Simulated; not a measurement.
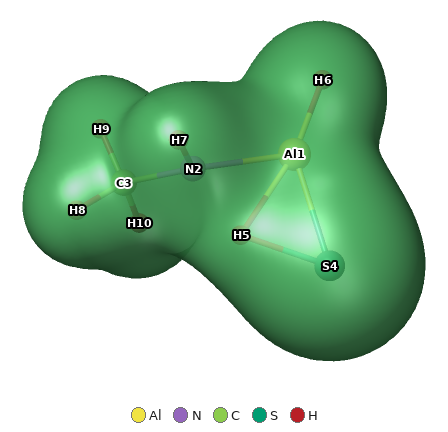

*CH₆AlNS. Isosurface of the total electron density at 0.05 e/Å³ (green), seen at a tilt.*

A transition-state structure; geometry: PBE0-D4/def2-TZVP.

All numbers below come from RKS PBE0-D4/def2-TZVPP.

The calculation's input:

```
crystal:
  periodic: [false, false, false]
  atoms:
    - {symbol: Al, position_ang: [-1.554317, 0.612040, 0.131550]}
    - {symbol: N, position_ang: [0.327119, 0.442621, 0.092435]}
    - {symbol: C, position_ang: [1.010373, -0.837076, 0.244589]}
    - {symbol: S, position_ang: [-1.612454, 0.969652, -1.938889]}
    - {symbol: H, position_ang: [-0.174513, 0.724750, -1.203022]}
    - {symbol: H, position_ang: [-2.452183, 0.447488, 1.415160]}
    - {symbol: H, position_ang: [0.893803, 1.203759, 0.448323]}
    - {symbol: H, position_ang: [2.023450, -0.795878, -0.163096]}
    - {symbol: H, position_ang: [1.073029, -1.164334, 1.287641]}
    - {symbol: H, position_ang: [0.465794, -1.603122, -0.314691]}
basis:
  gaussian: {orbitals: def2-TZVPP}
hamiltonian: {xc: pbe0, dispersion: d4}
output: {orbitals: {seedname: orbitals}}
```

Run with:

```sh
dft run in.yaml --threads 4 --pin off --events-out ev --progress --plain --max-ram 9574MiB
```

Q: Which contacts does the surface bridge?

A: At this value the surface is in one piece. It bridges the sampled C–N (1.46 Å), Al–N (1.89 Å), Al–S (2.10 Å) and N–H (1.01 Å) contacts, where the density stays above the isovalue. On the grid the lowest density along these lines, outside the cores, is 1.8 e/Å³ (C–N, 1.46 Å), 0.59 e/Å³ (Al–N, 1.89 Å), 0.59 e/Å³ (Al–S, 2.10 Å) and 2.3 e/Å³ (N–H, 1.01 Å).

The PBE0-D4/def2-TZVPP run behind this (10 atoms in its input) took 2.3 s of wall time on 4 threads of Arm Neoverse V1. The host was shared, so the time is rough. The program was a development build.
